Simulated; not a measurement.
## Single-point calculation of C3H3ClO2Sn

The run: single-point calculation of C3H3ClO2Sn, SMILES [Cl][Sn-]1[O]C=CC=[O+]1. Method and program: RKS wB97M-V/def2-mTZVP.

The geometry comes from this level: PBE0-D4/def2-TZVP.

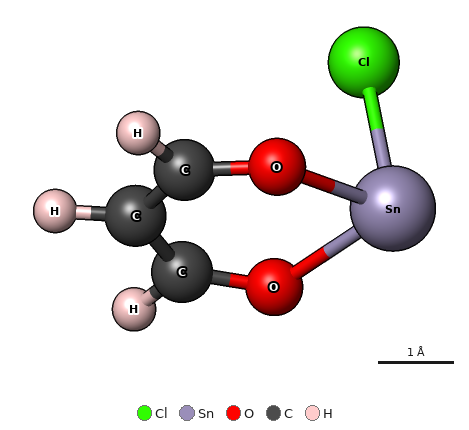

Figure 1. The structure as given in the input (ball-and-stick view, seen at a tilt). Sticks mark near contacts. Bond lengths as drawn: Cl–Sn 2.39 Å, C–C 1.39 Å, C–H 1.08 to 1.10 Å, C–O 1.26 Å and O–Sn 2.16 Å.

### The input
```yaml
crystal:
  periodic: [false, false, false]
  atoms:
    - {symbol: Cl, position_ang: [0.469194, -2.616419, 1.528790]}
    - {symbol: Sn, position_ang: [1.574819, -1.783908, -0.424042]}
    - {symbol: O, position_ang: [-0.303719, -1.116502, -1.264864]}
    - {symbol: C, position_ang: [-0.982871, -0.124740, -0.874348]}
    - {symbol: C, position_ang: [-0.591965, 0.883160, -0.000740]}
    - {symbol: C, position_ang: [0.680082, 1.000685, 0.546934]}
    - {symbol: O, position_ang: [1.656983, 0.210432, 0.410890]}
    - {symbol: H, position_ang: [-1.991509, -0.054243, -1.299373]}
    - {symbol: H, position_ang: [-1.309501, 1.660279, 0.223455]}
    - {symbol: H, position_ang: [0.881587, 1.890156, 1.156196]}
basis:
  gaussian: {orbitals: def2-mTZVP}
hamiltonian: {xc: {name: wB97M-V}}
kpoints: {mp_grid: {grid: [2, 2, 2]}}
output: {forces: true}
```

Command:
```bash
dft run in.yaml --threads 4 --pin off --events-out ev --progress --plain --max-ram 11315MiB
```

### Output
```
Error: invalid value for `basis.gaussian`: such a run doesn't read kpoints; remove what it names
```

### Outcome

```tsv
quantity	value
outcome	refused by the program
hardware	4 threads of Intel Xeon @ 2.50GHz, 180 GiB of memory available, shared host
```

This input holds a deliberate fault: key. The program refused the input: “invalid value for `basis.gaussian`: such a run doesn't read kpoints; remove what it names”

Timing: the run behind this (10 atoms in its input) lasted 0.05 s of wall time on 4 threads of Arm Neoverse V2. The machine was shared, so the time is rough. The program was a development build.
